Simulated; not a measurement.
# CaGa4: from a guess to a relaxed structure, part 3 of 3

Where does this trial cell of CaGa4 go when cell and atoms are let free?

DFT PBE, scalar-relativistic, plane waves, PAW. The steps go on from the part before.

**4. Final relaxation**

The end of the coarse run is made exact in the group found at a tolerance of 0.06 Å and reduced to its primitive cell.

input.yaml reads:

```yaml
crystal:
  lattice:
    - [4.404473741, 0.0, 0.0]
    - [-2.2022368705, 3.81438615, 0.0]
    - [0.0, 0.0, 6.7903026355]
  atoms:
    - { symbol: Ca, position: [0.0, 0.0, 0.5] }
    - { symbol: Ga, position: [0.3333333333, 0.6666666667, 0.7968744081] }
    - { symbol: Ga, position: [0.6666666667, 0.3333333333, 0.7968744081] }
    - { symbol: Ga, position: [0.6666666667, 0.3333333333, 0.2031255919] }
    - { symbol: Ga, position: [0.3333333333, 0.6666666667, 0.2031255919] }
basis:
  ecutwfc: 420
kpoints:
  mp_grid: { grid: [12, 12, 6] }
hamiltonian:
  xc: pbe
scf:
  occupations: { method: gaussian, width: 0.1 }
output:
  forces: true
  stress: true
  eigenvalues: true
relax:
  adjacent_minimum: "off"
  f_tol: 0.01
  max_steps: 80
  cell: { stress_tol: 0.05 }
```

Launch:

```sh
$ dft run input.yaml --threads 1 --pin off --max-ram 2560MiB --backend cpu --events-out ev --progress --plain --runs-dir out
```

Standard output:

```text
Warning: RAYON_NUM_THREADS=1 ignored (pool sized by the plan → 1); use --threads N
Engine: dft, aarch64-unknown-linux-gnu
Pseudopotentials: kind: paw
Pseudopotential: Ca, paw, valence charge 10, recommended cutoff 420 eV (normal), Ca.paw
Pseudopotential: Ga, paw, valence charge 13, recommended cutoff 420 eV (normal), Ga.paw
Functional definition: PBE
  parameter kappa = 0.804
  parameter beta = 0.06672455060314922
  exchange = pbe_x(kappa = kappa, mu = beta*pi^2/3)
  correlation = pbe_c(beta = beta)
Crystal: 5 atoms, lattice volume = 114.080 Å³
Basis set: ecut = 420 eV, 2261 PW (Γ), exchange–correlation on 60×60×96 points (8 copies of the dense FFT grid, shifted against one another)
Bands: 38, of which v1, the nominal top of the filled ones, is band 31 counted from 1 (30 counted from 0)
Symmetry: 24 space group operations
Space group: P6/mmm (ITA 191), of the structure as read, at distance tolerance 4.8e-5 Å
k-points: 76 of 864
Non-local potential: Ca, projectors of the file, l = 0: 3, l = 1: 2, l = 2: 2
Non-local potential: Ga, projectors of the file, l = 0: 2, l = 1: 2, l = 2: 3, l = 3: 1
PAW form: soft (Blöchl's): semilocal exchange-correlation on the pseudo side does not see the compensation charge
PAW one-centre angular grid: Ca, 110 points (default); XC on 64 Gauss nodes
PAW one-centre angular grid: Ga, 590 points (default); XC on 64 Gauss nodes
Initial density: superposition of atomic densities (neutral atoms: chi_scale 0, normalization atom), corrected by the library's trained network
Initial wavefunctions: pseudopotential atomic-orbital guess
Functional: x = pbe(κ = 0.804, μ = 0.2195149727645171), c = pbe(β = 0.06672455060314922)
SCF iter   1: F=—  HF=-16950.301189 eV  |F-HF|=—  |Δ(HF+E_count)|=         —  Δρ=1.93e-3  dr2=9.11e-3  ethr=1.77e-3  ⟨swp⟩=7.6  Hψ=12258  notcnv=0  defer=7
preconditioner: auto → LDOS  [metal: Δε(μ)=0.052 eV  Ē_g=15.645 eV  σ=0.100 eV  W_gap=0.29  n_scr=22 (ndim 8)  ℏωp=26.9 eV  f_vac=0.030  D(μ)=1.19/eV (n_scr^D=2)  β→1.0]
SCF iter   2: F=—  HF=-16950.303162 eV  |F-HF|=—  |Δ(HF+E_count)|=   1.97e-3  Δρ=8.05e-4  dr2=2.62e-3  ethr=1.47e-5  ⟨swp⟩=2.1  Hψ=6129  notcnv=0  defer=107
SCF iter   3: F=—  HF=-16950.302771 eV  |F-HF|=—  |Δ(HF+E_count)|=   3.91e-4  Δρ=3.86e-4  dr2=4.75e-4  ethr=4.22e-6  ⟨swp⟩=2.0  Hψ=5114  notcnv=0  defer=108
SCF iter   4: F=—  HF=-16950.302671 eV  |F-HF|=—  |Δ(HF+E_count)|=   1.00e-4  Δρ=1.15e-4  dr2=1.41e-5  ethr=7.66e-7  ⟨swp⟩=2.0  Hψ=4807  notcnv=0  defer=108
SCF iter   5: F=—  HF=-16950.302670 eV  |F-HF|=—  |Δ(HF+E_count)|=   4.20e-7  Δρ=3.61e-5  dr2=1.38e-6  ethr=2.27e-8  ⟨swp⟩=2.0  Hψ=5148  notcnv=0  defer=92
SCF iter   6: F=-16950.302670 eV  HF=-16950.302670 eV  |F-HF|=3.83e-8  |Δ(HF+E_count)|=   4.54e-7  Δρ=8.15e-6  dr2=9.49e-8  ethr=1.61e-10  ⟨swp⟩=7.7  Hψ=15056  notcnv=0
SCF 1 converged in 6 iterations: F = -16950.302670 eV  dr2 = 9.49e-8
relax step   1: F+E_penalty+E_count = -16950.30266992 eV  Δ(F+E_penalty+E_count) = +0.000e0 eV  max|allowed force component| = 2.577e-2 eV/Å  Δτ_max = 0.0000 Å  P = -0.348 GPa  Ω = 114.080 Å³  (6 SCF iters, dr2 threshold 1.00e-7 eV, accepted)
Crystal: 5 atoms, lattice volume = 113.125 Å³
Basis set: ecut = 420 eV, 2237 PW (Γ), exchange–correlation on 60×60×96 points (8 copies of the dense FFT grid, shifted against one another)
Initial density: handed on by an earlier stage of this run
Initial wavefunctions: those handed on with the density
iter 1 solved again at ethr=2.03e-6 eV; its pass at ethr=3.10e-3 eV (dr2=1.26e-3 eV) is discarded
SCF iter   1: F=—  HF=-16950.304739 eV  |F-HF|=—  |Δ(HF+E_count)|=         —  Δρ=4.83e-4  dr2=1.26e-3  ethr=2.03e-6  ⟨swp⟩=2.0  Hψ=13088  notcnv=0
preconditioner: auto → LDOS  [metal: Δε(μ)=0.050 eV  Ē_g=15.624 eV  σ=0.100 eV  W_gap=0.28  n_scr=22 (ndim 8)  ℏωp=27.0 eV  f_vac=0.026  D(μ)=1.13/eV (n_scr^D=2)  β→1.0]
SCF iter   2: F=—  HF=-16950.304655 eV  |F-HF|=—  |Δ(HF+E_count)|=   8.38e-5  Δρ=4.21e-4  dr2=8.40e-4  ethr=2.03e-6  ⟨swp⟩=2.0  Hψ=4996  notcnv=0
SCF iter   3: F=—  HF=-16950.304460 eV  |F-HF|=—  |Δ(HF+E_count)|=   1.95e-4  Δρ=9.94e-5  dr2=2.45e-5  ethr=1.35e-6  ⟨swp⟩=2.0  Hψ=4942  notcnv=0
SCF iter   4: F=—  HF=-16950.304464 eV  |F-HF|=—  |Δ(HF+E_count)|=   4.80e-6  Δρ=2.67e-5  dr2=8.40e-7  ethr=3.95e-8  ⟨swp⟩=2.0  Hψ=4938  notcnv=0
SCF iter   5: F=-16950.304464 eV  HF=-16950.304464 eV  |F-HF|=9.27e-8  |Δ(HF+E_count)|=   1.50e-7  Δρ=8.98e-6  dr2=1.03e-7  ethr=8.06e-10  ⟨swp⟩=5.5  Hψ=12063  notcnv=0
SCF 2 converged in 5 iterations: F = -16950.304464 eV  dr2 = 1.03e-7
relax step   2: F+E_penalty+E_count = -16950.30446407 eV  Δ(F+E_penalty+E_count) = -1.794e-3 eV  max|allowed force component| = 1.458e-2 eV/Å  Δτ_max = 0.0019 Å  P = -0.007 GPa  Ω = 113.125 Å³  energy of the carried Pulay correction = +1.833e-4 eV  (5 SCF iters, dr2 threshold 5.00e-7 eV, accepted)
Crystal: 5 atoms, lattice volume = 113.113 Å³
iter 1 solved again at ethr=3.92e-8 eV; its pass at ethr=3.10e-3 eV (dr2=2.43e-5 eV) is discarded
SCF iter   1: F=—  HF=-16950.304548 eV  |F-HF|=—  |Δ(HF+E_count)|=         —  Δρ=1.57e-4  dr2=2.64e-5  ethr=3.92e-8  ⟨swp⟩=2.0  Hψ=12714  notcnv=0
preconditioner: auto → LDOS  [metal: Δε(μ)=0.050 eV  Ē_g=15.638 eV  σ=0.100 eV  W_gap=0.27  n_scr=22 (ndim 8)  ℏωp=27.0 eV  f_vac=0.027  D(μ)=1.14/eV (n_scr^D=2)  β→1.0]
SCF iter   2: F=—  HF=-16950.304558 eV  |F-HF|=—  |Δ(HF+E_count)|=   9.46e-6  Δρ=5.31e-5  dr2=1.17e-5  ethr=3.92e-8  ⟨swp⟩=2.0  Hψ=4953  notcnv=0
SCF iter   3: F=—  HF=-16950.304553 eV  |F-HF|=—  |Δ(HF+E_count)|=   4.50e-6  Δρ=2.19e-5  dr2=1.61e-6  ethr=1.89e-8  ⟨swp⟩=2.0  Hψ=4946  notcnv=0
SCF iter   4: F=—  HF=-16950.304553 eV  |F-HF|=—  |Δ(HF+E_count)|=   4.24e-7  Δρ=5.11e-6  dr2=1.12e-7  ethr=2.60e-9  ⟨swp⟩=2.0  Hψ=4935  notcnv=0
SCF iter   5: F=-16950.304553 eV  HF=-16950.304553 eV  |F-HF|=2.71e-9  |Δ(HF+E_count)|=   2.04e-8  Δρ=1.77e-6  dr2=2.52e-9  ethr=3.22e-11  ⟨swp⟩=4.1  Hψ=9973  notcnv=0
SCF 3 converged in 5 iterations: F = -16950.304553 eV  dr2 = 2.52e-9
relax step   3: F+E_penalty+E_count = -16950.30455283 eV  Δ(F+E_penalty+E_count) = -8.876e-5 eV  max|allowed force component| = 4.950e-4 eV/Å  Δτ_max = 0.0025 Å  P = -0.008 GPa  Ω = 113.113 Å³  energy of the carried Pulay correction = +1.856e-4 eV  (5 SCF iters, dr2 threshold 2.00e-8 eV, accepted)
Initial wavefunctions: pseudopotential atomic-orbital guess (no wavefunctions were taken with the density)
iter 1 solved again at ethr=1.92e-7 eV; its pass at ethr=3.10e-3 eV (dr2=1.19e-4 eV) is discarded
SCF iter   1: F=—  HF=-16950.304344 eV  |F-HF|=—  |Δ(HF+E_count)|=         —  Δρ=1.09e-5  dr2=4.71e-8  ethr=1.92e-7  ⟨swp⟩=3.0  Hψ=18588  notcnv=0
eigensolver tolerance schedule: the retry pair's looser diagonalisation over-reported the residual by 2522.31 of it (diagonalisation noise at 0.18 of the residual, at the tolerance the schedule requests for it); recorded, not acted on — ethr = c·dr2/N_el stays at c = 1.0e-1
preconditioner: auto → LDOS  [metal: Δε(μ)=0.050 eV  Ē_g=15.640 eV  σ=0.100 eV  W_gap=0.27  n_scr=22 (ndim 8)  ℏωp=27.0 eV  f_vac=0.027  D(μ)=1.14/eV (n_scr^D=2)  β→1.0]
SCF iter   2: F=—  HF=-16950.304355 eV  |F-HF|=—  |Δ(HF+E_count)|=   1.11e-5  Δρ=6.53e-6  dr2=2.29e-8  ethr=7.60e-11  ⟨swp⟩=2.6  Hψ=5707  notcnv=0
SCF iter   3: F=—  HF=-16950.304355 eV  |F-HF|=—  |Δ(HF+E_count)|=   1.52e-8  Δρ=4.98e-6  dr2=1.74e-8  ethr=3.69e-11  ⟨swp⟩=2.0  Hψ=4939  notcnv=0
SCF iter   4: F=—  HF=-16950.304355 eV  |F-HF|=—  |Δ(HF+E_count)|=   1.60e-8  Δρ=1.96e-6  dr2=2.51e-9  ethr=2.81e-11  ⟨swp⟩=2.0  Hψ=4508  notcnv=0
SCF iter   5: F=—  HF=-16950.304355 eV  |F-HF|=—  |Δ(HF+E_count)|=   2.84e-9  Δρ=3.81e-7  dr2=1.15e-10  ethr=4.05e-12  ⟨swp⟩=2.0  Hψ=4769  notcnv=0
SCF iter   6: F=-16950.304355 eV  HF=-16950.304355 eV  |F-HF|=7.28e-12  |Δ(HF+E_count)|=  1.24e-10  Δρ=4.13e-8  dr2=1.31e-12  ethr=1.00e-12  ⟨swp⟩=4.3  Hψ=10217  notcnv=0
SCF 4 converged in 6 iterations: F = -16950.304355 eV  dr2 = 1.31e-12
relax step   4: F+E_penalty+E_count = -16950.30435481 eV  Δ(F+E_penalty+E_count) = +1.980e-4 eV  max|allowed force component| = 4.716e-4 eV/Å  Δτ_max = 0.0000 Å  P = -0.008 GPa  Ω = 113.113 Å³  stress off target by 1.11e-2 GPa  SCF on the basis re-selected at this cell (its energy is not comparable with the rows above)  (6 SCF iters)
basis re-selected at this cell: Δ(F+E_penalty+E_count) = +1.980e-4 eV, ΔP = +0.001 GPa vs the last step (what re-selecting the basis moved, of the pressure what is left beyond the Pulay correction that the steps carried, after the strain that the cell walked since its last selection, with what the two solves' SCF thresholds leave and, on support functions, any second-order correction that the steps lacked; it is no measure of the basis error at this ecutwfc). This SCF's stress stands 1.11e-2 GPa from its target on what of the cell is left free (relax.cell.stress_tol is 5.00e-2 GPa) and its largest allowed force component is 4.72e-4 eV/Å (relax.f_tol is 1.00e-2 eV/Å): within both
SCF converged after 6 iterations
Free energy (F): -16950.304355 eV
Harris-Foulkes:  -16950.304355 eV  (|F-HF|=7.28e-12)
Internal energy: -16950.298655 eV  (E = F + TS)
E sigma→0 (E₀):  -16950.301505 eV
Entropy (-TS):   -0.005700 eV (-1.140 meV/atom)
Fermi energy:    7.891165 eV
--- Per-component energies (eV) ---
  E_band       = -364.295787
  E_kinetic    = 739.294535
  E_local      = -8862.572478  (includes V_loc(G=0)·N_el)
  E_nonlocal   = 1752.300711
  E_hartree    = 4050.634512
  E_xc         = -414.740227
  E_vxc        = -404.201143  (∫ρ·V_xc dr)
  E_paw        = -8802.424700  (= ΣΔE_a)
  E_vpaw       = -1690.385878  (= ΣTr[D̂ρ^β])
  E_aug_tail   = -0.000432  (compensation charges beyond the density's cutoff)
  E_ewald      = -5412.790576
  E_smearing   = -0.005700  (= −TS)
  E_closure    = -0.000000  (closes the sum)
  Σ components = -16950.304355   (vs F -16950.304355, Δ=0.00e0)
--- Forces (eV/Å), atoms counted from 1 ---
  atom   1  Ca     0.00000000     0.00000000     0.00000000
  atom   2  Ga    -0.00000000     0.00000000     0.00047163
  atom   3  Ga    -0.00000000    -0.00000000     0.00047163
  atom   4  Ga    -0.00000000    -0.00000000    -0.00047163
  atom   5  Ga    -0.00000000     0.00000000    -0.00047163
  max |Σ_I F_I| component: 5.55e-17 eV/Å
--- Stress (GPa, compression-positive) ---
       -0.011052      -0.000000       0.000000
        0.000000      -0.011052      -0.000000
        0.000000      -0.000000      -0.000574
  P = ⅓ Tr σ = -0.0076 GPa (-0.076 kbar)
--- Band table (eV; the first three rows and the last of 76) ---
  k-point 0: bands = ["-33.2355", "-14.2809", "-14.2481", "-14.2481", "-6.9740", "-6.8447", "-6.8447", "-6.8133", "-6.7860", "-6.7860", "-6.7754", "-6.7754", "-6.7309", "-6.7309", "-6.7024", "-6.6341", "-6.6341", "-6.6249", "-6.6249", "-6.6230", "-6.6230", "-6.5526", "-6.5526", "-6.4691", "-1.7885", "0.6162", "4.0768", "7.2768", "7.4046", "7.4046", "9.5056", "9.5056", "10.1637", "10.3064", "10.3064", "10.5988", "11.2482", "11.2482"]
  k-point 1: bands = ["-33.2355", "-14.2809", "-14.2481", "-14.2481", "-6.9717", "-6.8436", "-6.8436", "-6.8154", "-6.7857", "-6.7857", "-6.7757", "-6.7757", "-6.7322", "-6.7322", "-6.7000", "-6.6347", "-6.6347", "-6.6247", "-6.6247", "-6.6226", "-6.6226", "-6.5527", "-6.5527", "-6.4716", "-1.7231", "0.3870", "4.4913", "7.3231", "7.4876", "7.4876", "9.2180", "9.2180", "9.7827", "9.9303", "10.1743", "10.1743", "11.5163", "11.5163"]
  k-point 2: bands = ["-33.2355", "-14.2810", "-14.2481", "-14.2481", "-6.9669", "-6.8411", "-6.8411", "-6.8198", "-6.7850", "-6.7850", "-6.7763", "-6.7763", "-6.7348", "-6.7348", "-6.6949", "-6.6358", "-6.6358", "-6.6242", "-6.6242", "-6.6219", "-6.6219", "-6.5528", "-6.5528", "-6.4769", "-1.5596", "-0.0410", "5.4823", "7.4330", "7.7292", "7.7292", "8.5292", "8.6817", "8.6817", "9.2755", "9.9980", "9.9980", "11.8068", "12.0620"]
  k-point 75: bands = ["-33.2333", "-14.2755", "-14.2755", "-14.2727", "-6.9956", "-6.9787", "-6.9035", "-6.9035", "-6.8743", "-6.8225", "-6.8225", "-6.7693", "-6.7398", "-6.7398", "-6.6498", "-6.6498", "-6.6270", "-6.6270", "-6.5883", "-6.5303", "-6.5086", "-6.5086", "-6.3856", "-6.3805", "1.0997", "1.0997", "2.4927", "2.4927", "4.9193", "5.6107", "8.2198", "8.2198", "9.8761", "9.8761", "11.4207", "12.5757", "12.5757", "12.6034"]
--- Relaxed structure (3 steps of the walk, 3 accepted, 1 SCFs on fresh bases) ---
  F+E_penalty+E_count = -16950.30435481 eV   max|allowed force component| = 4.716e-4 eV/Å   (the final SCF, on the basis selected at the relaxed cell)
  cell:  # Å, volume = 113.1131 Å³
    - [4.400681300917274, 2.332047058459457e-34, -1.1660235292297286e-34]
    - [-2.200340650458637, 3.811101800553511, -5.380373992100777e-19]
    - [-1.7976387439634872e-34, -9.578046443593991e-19, 6.74438655252134]
  atoms:
    - { symbol: Ca, position: [-3.611118645726067e-35, 2.407412430484045e-35, 0.5] }
    - { symbol: Ga, position: [0.33333333333333326, 0.6666666666666665, 0.7967939219349587] }
    - { symbol: Ga, position: [0.6666666666666665, 0.33333333333333326, 0.7967939219349587] }
    - { symbol: Ga, position: [0.6666666666666665, 0.33333333333333326, 0.2032060780650413] }
    - { symbol: Ga, position: [0.33333333333333326, 0.6666666666666665, 0.2032060780650413] }
```

It took 86 s on 1 thread of Arm Neoverse V1, shared host; peak memory 0.53 GiB.

Step by step:

```
step  energy from step 1 (eV/cell)  largest force component (eV/Å)  pressure (GPa)  volume (Å³)
   1                        0.0000                          0.0258           -0.35       114.08
   2                       -0.0018                          0.0146           -0.01       113.12
   3                       -0.0019                          0.0005           -0.01       113.11
   4                       -0.0017                          0.0005           -0.01       113.11
```

Step 1 is the start. Step 4 repeats the geometry before it on a plane-wave basis chosen anew for that cell, so its energy need not be comparable with the rows above.

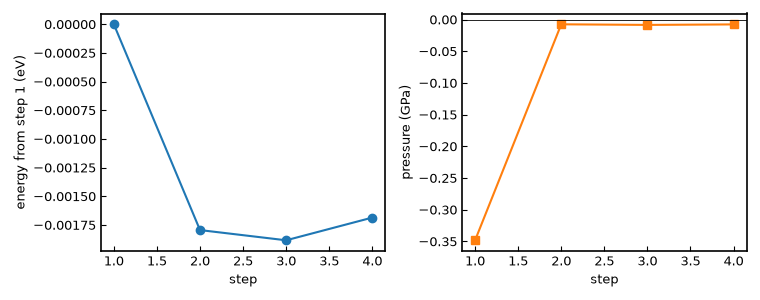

Energy and pressure along the relaxation.

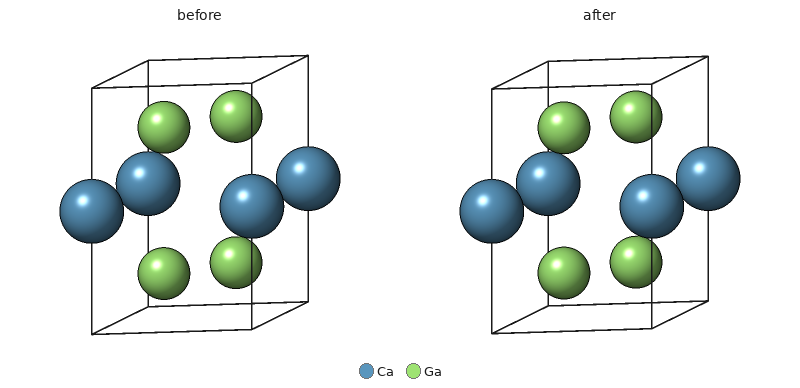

The structure before (left) and after (right) the relaxation, drawn at the same scale. The change is too small to see at this scale.

|  | before | after | change |
| --- | --- | --- | --- |
| a (Å) | 4.404 | 4.401 | -0.1 % |
| b (Å) | 4.404 | 4.401 | -0.1 % |
| c (Å) | 6.790 | 6.744 | -0.7 % |
| volume (Å³/atom) | 22.82 | 22.62 | -0.8 % |
| shortest distance (Å) | 2.543 | 2.541 | -0.1 % |
| space group (0.01 Å) | P6/mmm | P6/mmm | same |

Forces and stress were held to the start's 24 operations: a distortion of lower symmetry was not tested.

**5. Outcome**

This closing draws on all 3 parts. Changes of volume or cell count from the first structure of part 1.

| quantity | value |
| --- | --- |
| symmetry at the end (tolerance 0.05 Å) | space group P6/mmm (No. 191) |
| conventional cell | a = 4.401 Å, b = 4.401 Å, c = 6.744 Å, α = 90.00°, β = 90.00°, γ = 120.00° |
| volume | 22.62 Å³/atom |
| energy over the elements | -0.27 eV/atom |
| gap on the mesh | none (metal) |

What this shows: The space group P6/mmm (No. 191) is kept, and the volume per atom shrinks by 1.6 % from the first guess. A negative formation energy is needed for stability but isn't enough; other structures and compounds were not set against it here. No finished test with a distortion of lower symmetry is shown, so the end may be a saddle point.
